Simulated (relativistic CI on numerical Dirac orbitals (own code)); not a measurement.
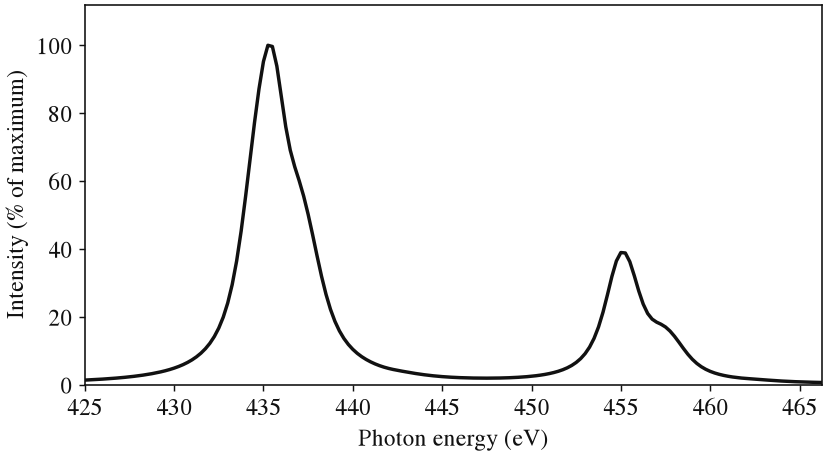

M₂,₃ X-ray absorption of Tc⁴⁺ (technetium, Z = 43), [Kr] 4d³, in a field of D3d symmetry with 10Dq = 22,000, Dσ = −170, Dτ = 70 cm⁻¹. Multiplet model: relativistic Dirac–Coulomb–Breit theory, one configuration a step, Slater integrals scaled by 0.8, 80 K, Voigt broadening (Lorentzian 2 eV, Gaussian 0.4 eV full widths), computed with a radial Dirac CI code.

**Give the peaks, the centroid and the ground-state spin.**

The main maxima lie at 435.4 eV (100) and 455.1 eV (39), heights in % of the largest; the centroid is at 441.0 eV. The lower edge holds 0.74 of the intensity (branching ratio, edges parted at 450 eV), and the core spin-orbit splitting of the orbitals is 20.2 eV. The ground state has S = 1.50.

Limits of the model: free-ion energies, so absolute edge positions are off by a few eV from solids.
